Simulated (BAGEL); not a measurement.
# A workflow on C2H3CdN (CdMe(CN))

Wanted: a single-point energy (HF/x2c-SV(P)all), then the energy (HF/x2c-SVPall), then the energy (HF/x2c-TZVPall) of C2H3CdN (CdMe(CN)). 

The results are computed with BAGEL 1.2.2.

5 further runs of the same task are left out: 1 that didn't finish, 4 set aside as unsound or not needed.

## 1. The system as given

C2H3CdN: 7 atoms, total charge 0, spin state singlet. As SMILES, `[CH3][Cd][C]#N`. The shape comes from GFN2-xTB, which is rough for such elements, and wasn't checked as a minimum.

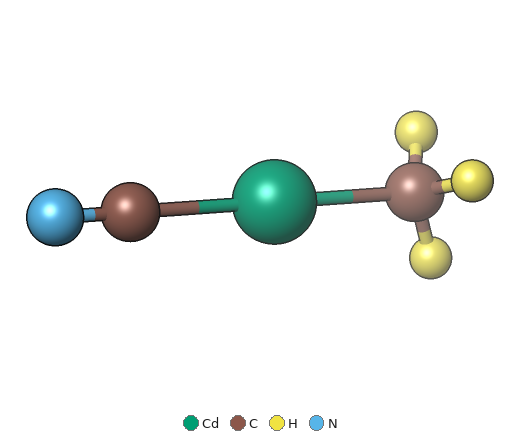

Viewed from a chosen angle; cadmium teal, carbon brown, hydrogen yellow, nitrogen blue.

## 2. A single-point energy at HF/x2c-SV(P)all (DKH2, density fitting with AutoAux, property dipole) (run 1)

File job.json:

```json
{ "bagel": [

{
  "title": "molecule",
  "basis": "x2c-sv_p_all.json",
  "df_basis": "x2c-sv_p_all-autoaux.json",
  "angstrom": true,
  "dkh": true,
  "geometry": [
    { "atom": "Cd", "xyz": [    0.035400,    0.042260,   -0.622130 ] },
    { "atom": "C", "xyz": [   -0.000700,   -0.012100,    1.552230 ] },
    { "atom": "H", "xyz": [    0.753400,    0.642190,    1.984680 ] },
    { "atom": "H", "xyz": [    0.187840,   -1.020630,    1.918050 ] },
    { "atom": "H", "xyz": [   -0.971220,    0.303120,    1.933230 ] },
    { "atom": "C", "xyz": [   -0.000620,    0.021120,   -2.808140 ] },
    { "atom": "N", "xyz": [   -0.004110,    0.024040,   -3.957920 ] }
  ]
},
{ "title": "hf", "multipole": 2 },
{ "title": "print", "file": "orbitals.molden", "orbitals": true }

]}
```

The basis set x2c-SV(P)all is read from a file made from the Basis Set Exchange's data (not shown).

Launch:

```sh
$ BAGEL_NUM_THREADS=1 BAGEL job.json > job.out
```

What it wrote:

```text
* using 1 threads per process

  ===============================================================
  ===============================================================

  *** Geometry ***

  { "atom" : "Cd", "xyz" : [      0.066896,      0.079860,     -1.175655 ] },
  { "atom" : "C", "xyz" : [     -0.001323,     -0.022866,      2.933290 ] },
  { "atom" : "H", "xyz" : [      1.423720,      1.213563,      3.750502 ] },
  { "atom" : "H", "xyz" : [      0.354966,     -1.928711,      3.624589 ] },
  { "atom" : "H", "xyz" : [     -1.835340,      0.572814,      3.653275 ] },
  { "atom" : "C", "xyz" : [     -0.001172,      0.039911,     -5.306616 ] },
  { "atom" : "N", "xyz" : [     -0.007767,      0.045429,     -7.479385 ] },

  Number of auxiliary basis functions:      754

  Since a DF basis is specified, we compute 2- and 3-index integrals:
    o Being stored without compression. Storage requirement is 0.057 GB

  Number of basis functions:       97
  Number of electrons      :       70

    * METHOD: MOLECULE                             0.55

  *** RHF ***

  === Nuclear Repulsion ===
   261.8477800146

      * DIIS with orbital gradients will be used.

  === RHF iteration (x2c-sv_p_all.json) ===
      0      -5721.11451458          0.01561428           0.27
      1      -5721.22760762          0.01195989           0.27
      2      -5721.31205461          0.00192100           0.27
      3      -5721.31501071          0.00073510           0.27
      4      -5721.31556169          0.00012022           0.27
      5      -5721.31557929          0.00003840           0.26
      6      -5721.31558163          0.00001432           0.26
      7      -5721.31558192          0.00000374           0.26
      8      -5721.31558193          0.00000189           0.27
      9      -5721.31558193          0.00000073           0.27
     10      -5721.31558193          0.00000036           0.26
     11      -5721.31558193          0.00000007           0.26
     12      -5721.31558193          0.00000003           0.26
     13      -5721.31558193          0.00000001           0.27
     14      -5721.31558193          0.00000000           0.27
    * SCF iteration converged.

    * Permanent dipole moment:
           (   -0.052744,    -0.041693,    -1.937383) a.u.

    * Permanent second moment (around the center of charge):
          Qxx   -28.356905
          Qxy    -0.000525
          Qyy   -28.357920
          Qxz    -0.120933
          Qyz     0.001210
          Qzz   -46.414018

    * METHOD: HF                                   4.78

    * METHOD: PRINT                                0.02

  ===============================================================
```

Run time: 5.7 s. Hardware: 1 thread of Arm Neoverse V2, shared host; peak memory 0.22 GiB.

## 3. The energy at HF/x2c-SVPall (DKH2, density fitting with AutoAux, property dipole) (run 2)

File input.json:

```json
{ "bagel" : [

{
  "title" : "molecule",
  "basis" : "x2c-svpall.json",
  "df_basis" : "x2c-svpall-autoaux.json",
  "angstrom" : true,
  "dkh" : true,
  "geometry" : [
    { "atom" : "Cd", "xyz" : [    0.035400,    0.042260,   -0.622130 ] },
    { "atom" : "C", "xyz" : [   -0.000700,   -0.012100,    1.552230 ] },
    { "atom" : "H", "xyz" : [    0.753400,    0.642190,    1.984680 ] },
    { "atom" : "H", "xyz" : [    0.187840,   -1.020630,    1.918050 ] },
    { "atom" : "H", "xyz" : [   -0.971220,    0.303120,    1.933230 ] },
    { "atom" : "C", "xyz" : [   -0.000620,    0.021120,   -2.808140 ] },
    { "atom" : "N", "xyz" : [   -0.004110,    0.024040,   -3.957920 ] }
  ]
},
{ "title" : "hf", "multipole" : 2 },
{ "title" : "print", "file" : "orbitals.molden", "orbitals" : true }

]}
```

The basis set x2c-SVPall is read from a file made from the Basis Set Exchange's data (not shown).

Launch:

```sh
$ BAGEL_NUM_THREADS=1 BAGEL input.json > input.out
```

What it wrote:

```text
* using 1 threads per process

  ===============================================================
  ===============================================================

  *** Geometry ***

  { "atom" : "Cd", "xyz" : [      0.066896,      0.079860,     -1.175655 ] },
  { "atom" : "C", "xyz" : [     -0.001323,     -0.022866,      2.933290 ] },
  { "atom" : "H", "xyz" : [      1.423720,      1.213563,      3.750502 ] },
  { "atom" : "H", "xyz" : [      0.354966,     -1.928711,      3.624589 ] },
  { "atom" : "H", "xyz" : [     -1.835340,      0.572814,      3.653275 ] },
  { "atom" : "C", "xyz" : [     -0.001172,      0.039911,     -5.306616 ] },
  { "atom" : "N", "xyz" : [     -0.007767,      0.045429,     -7.479385 ] },

  Number of auxiliary basis functions:      870

  Since a DF basis is specified, we compute 2- and 3-index integrals:
    o Being stored without compression. Storage requirement is 0.089 GB

  Number of basis functions:      113
  Number of electrons      :       70

    * METHOD: MOLECULE                             0.83

  *** RHF ***

  === Nuclear Repulsion ===
   261.8477800146

      * DIIS with orbital gradients will be used.

  === RHF iteration (x2c-svpall.json) ===
      0      -5721.12607573          0.01443763           0.41
      1      -5721.23697182          0.01082611           0.41
      2      -5721.32184752          0.00182454           0.40
      3      -5721.32502336          0.00067693           0.40
      4      -5721.32559275          0.00011869           0.40
      5      -5721.32561067          0.00003794           0.40
      6      -5721.32561330          0.00001386           0.42
      7      -5721.32561364          0.00000346           0.41
      8      -5721.32561366          0.00000169           0.43
      9      -5721.32561366          0.00000066           0.41
     10      -5721.32561366          0.00000033           0.41
     11      -5721.32561366          0.00000007           0.41
     12      -5721.32561366          0.00000003           0.42
     13      -5721.32561366          0.00000001           0.41
    * SCF iteration converged.

    * Permanent dipole moment:
           (   -0.052129,    -0.040797,    -1.972172) a.u.

    * Permanent second moment (around the center of charge):
          Qxx   -28.336106
          Qxy    -0.000486
          Qyy   -28.337107
          Qxz    -0.123346
          Qyz    -0.002373
          Qzz   -46.247844

    * METHOD: HF                                   6.91

    * METHOD: PRINT                                0.02

  ===============================================================
```

Wall time 8.1 s (1 thread of Arm Neoverse V2, shared host); peak memory 0.29 GiB.

## 4. The energy at HF/x2c-TZVPall (DKH2, density fitting with AutoAux, property dipole) (run 3)

File input.json:

```json
{ "bagel": [

{
  "title": "molecule",
  "basis": "x2c-tzvpall.json",
  "df_basis": "x2c-tzvpall-autoaux.json",
  "angstrom": true,
  "dkh": true,
  "geometry": [
    { "atom": "Cd", "xyz": [       0.035400,       0.042260,      -0.622130 ] },
    { "atom": "C", "xyz": [      -0.000700,      -0.012100,       1.552230 ] },
    { "atom": "H", "xyz": [       0.753400,       0.642190,       1.984680 ] },
    { "atom": "H", "xyz": [       0.187840,      -1.020630,       1.918050 ] },
    { "atom": "H", "xyz": [      -0.971220,       0.303120,       1.933230 ] },
    { "atom": "C", "xyz": [      -0.000620,       0.021120,      -2.808140 ] },
    { "atom": "N", "xyz": [      -0.004110,       0.024040,      -3.957920 ] }
  ]
},

{
  "title": "hf",
  "multipole": 2
},

{
  "title": "print",
  "file": "orbitals.molden",
  "orbitals": true
}

]}
```

The basis set x2c-TZVPall is read from a file made from the Basis Set Exchange's data (not shown).

Launch:

```sh
$ BAGEL_NUM_THREADS=1 BAGEL input.json > input.out
```

What it wrote:

```text
* using 1 threads per process

  ===============================================================
  ===============================================================

  *** Geometry ***

  { "atom" : "Cd", "xyz" : [      0.066896,      0.079860,     -1.175655 ] },
  { "atom" : "C", "xyz" : [     -0.001323,     -0.022866,      2.933290 ] },
  { "atom" : "H", "xyz" : [      1.423720,      1.213563,      3.750502 ] },
  { "atom" : "H", "xyz" : [      0.354966,     -1.928711,      3.624589 ] },
  { "atom" : "H", "xyz" : [     -1.835340,      0.572814,      3.653275 ] },
  { "atom" : "C", "xyz" : [     -0.001172,      0.039911,     -5.306616 ] },
  { "atom" : "N", "xyz" : [     -0.007767,      0.045429,     -7.479385 ] },

  Number of auxiliary basis functions:     1129

  Since a DF basis is specified, we compute 2- and 3-index integrals:
    o Being stored without compression. Storage requirement is 0.273 GB

  Number of basis functions:      174
  Number of electrons      :       70

    * METHOD: MOLECULE                             2.09

  *** RHF ***

  === Nuclear Repulsion ===
   261.8477800146

      * DIIS with orbital gradients will be used.

  === RHF iteration (x2c-tzvpall.json) ===
      0      -5721.72045564          0.01652197           1.15
      1      -5721.87346084          0.01186976           1.16
      2      -5721.98812425          0.00214150           1.14
      3      -5721.99255095          0.00073080           1.16
      4      -5721.99327158          0.00015644           1.17
      5      -5721.99330865          0.00005081           1.15
      6      -5721.99331347          0.00001745           1.14
      7      -5721.99331413          0.00000775           1.14
      8      -5721.99331421          0.00000252           1.15
      9      -5721.99331422          0.00000145           1.16
     10      -5721.99331422          0.00000043           1.16
     11      -5721.99331422          0.00000016           1.16
     12      -5721.99331422          0.00000008           1.16
     13      -5721.99331422          0.00000003           1.15
     14      -5721.99331422          0.00000001           1.16
     15      -5721.99331422          0.00000001           1.14
    * SCF iteration converged.

    * Permanent dipole moment:
           (   -0.052798,    -0.041037,    -2.054887) a.u.

    * Permanent second moment (around the center of charge):
          Qxx   -28.416475
          Qxy    -0.000829
          Qyy   -28.417411
          Qxz    -0.121353
          Qyz     0.003688
          Qzz   -46.940071

    * METHOD: HF                                  20.91

    * METHOD: PRINT                                0.05

  ===============================================================
```

Run time: 23 s. Hardware: 1 thread of Arm Neoverse V2, shared host; peak memory 0.62 GiB.

## 5. Summary of results

| quantity | value |
| --- | --- |
| run 1, HF/x2c-SV(P)all: total energy | -5721.31558 Eh |
| run 1, HF/x2c-SV(P)all: dipole moment | 4.93 D |
| run 1, HF/x2c-SV(P)all: HOMO energy | -10.96 eV |
| run 1, HF/x2c-SV(P)all: LUMO energy | 1.06 eV |
| run 1, HF/x2c-SV(P)all: HOMO–LUMO gap | 12.02 eV |
| run 2, HF/x2c-SVPall: total energy | -5721.32561 Eh |
| run 2, HF/x2c-SVPall: dipole moment | 5.02 D |
| run 2, HF/x2c-SVPall: HOMO energy | -10.97 eV |
| run 2, HF/x2c-SVPall: LUMO energy | 1.07 eV |
| run 2, HF/x2c-SVPall: HOMO–LUMO gap | 12.04 eV |
| run 3, HF/x2c-TZVPall: total energy | -5721.99331 Eh |
| run 3, HF/x2c-TZVPall: dipole moment | 5.23 D |
| run 3, HF/x2c-TZVPall: HOMO energy | -10.97 eV |
| run 3, HF/x2c-TZVPall: LUMO energy | 1.17 eV |
| run 3, HF/x2c-TZVPall: HOMO–LUMO gap | 12.14 eV |
